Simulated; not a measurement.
**Abstraction of H: C3H4 + C2H6GaO2 → C3H3 + C2H7GaO2**

Species: C3H4 (propyne) `C#CC`, singlet; C2H6GaO2 `C[O][Ga][O]C`, doublet; C3H3 (propargyl radical) `[CH]=C=C`, doublet; C2H7GaO2 `C[O][GaH][O]C`, singlet. A radical takes H: the energy is the difference in strength between the C–H bond broken and the Ga–H bond made.

Shapes, held fixed at every level: PBE0-D4/def2-TZVP. Flexible molecules stand in one conformer, not always the lowest. Programs: an electronic-structure code. The zero-point and thermal change to 298 K, harmonic and unscaled (PBE0-D4/def2-TZVP), is -17.2 kJ/mol.

```csv
level,kind,ΔH(298 K) (kJ/mol),core time (sum over the molecules)
HF/def2-TZVPP,Hartree–Fock,+10.4,–
PBE-D4/def2-TZVPP,GGA,+40.2,30 s
r2SCAN-D4/def2-TZVPP,meta-GGA,+24.3,60 s
B3LYP-D4/def2-TZVPP,global hybrid,+33.3,55 s
BHLYP-D4/def2-TZVPP,global hybrid,+26.4,46 s
PBE0-D4/def2-TZVPP,global hybrid,+35.7,42 s
wB97X-V/def2-TZVPP,range-separated hybrid,+32.3,95 s
B2PLYP/def2-TZVPP,double hybrid,+40.6,64 s
```

B2PLYP/def2-TZVPP gives ΔH(298 K) = +40.6 kJ/mol; the levels span +10.4 to +40.6. The median of the levels is +32.8. No measured value is set beside it here. Spin contamination: C3H3 (⟨S²⟩ up to 0.96). Open shells run unrestricted. Relativity is left out for Ga. Outer-core shells of Ga are correlated, in sets that cover them unevenly. Core time is wall time times threads, on shared x86 and Arm servers, and rough.

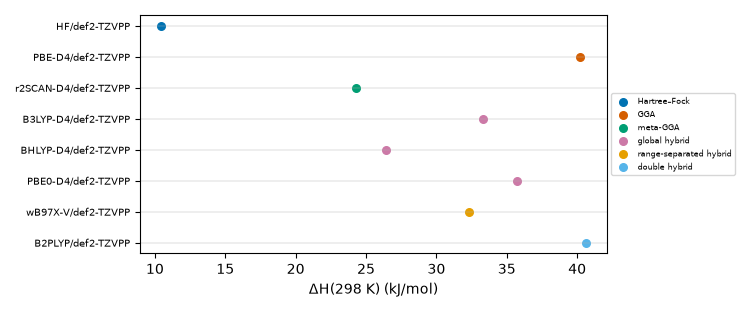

The values of the table, level by level.

Time and hardware: 36 timed runs behind this (inputs of 6 to 12 atoms) took 0.7 s to 5.8 min of wall time each (median 6 s), on 2 to 4 threads of various AMD EPYC and Arm Neoverse processors, plus one NVIDIA H100 GPU for 2 of the runs. The hosts and some GPUs were shared with other jobs. The program was a development build.
